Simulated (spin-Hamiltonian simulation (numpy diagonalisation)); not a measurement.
# EPR spectrum of low-spin Co²⁺

The curve is the simulated first-derivative EPR signal of low-spin Co²⁺ in a powder at 9.6 GHz. The parameters are chosen ones, not those of a real sample.

| parameter | value |
| --- | --- |
| electron spin S | 1/2 |
| g along x, y, z | 2.2297, 2.2297, 2.0406 |
| A(⁵⁹Co) along x, y, z (MHz) | 124, 124, 268 |
| isotopes | natural |
| microwave frequency (GHz) | 9.6 |
| line width, peak to peak (mT) | 1.5 |

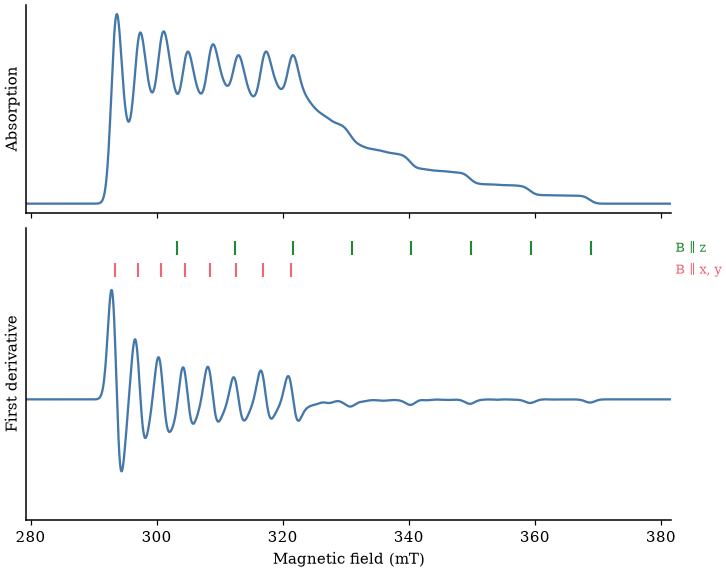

The marks above the curve show where single crystallites absorb with the field along the named axis, the nucleus included. The ⁵⁹Co nucleus (spin 7/2) splits the signal into eight. The widest comb belongs to crystallites whose z axis lies along the field: 303.2 to 368.9 mT in steps of 9.38 mT on average, which is |A| = 268 MHz at g = 2.041.
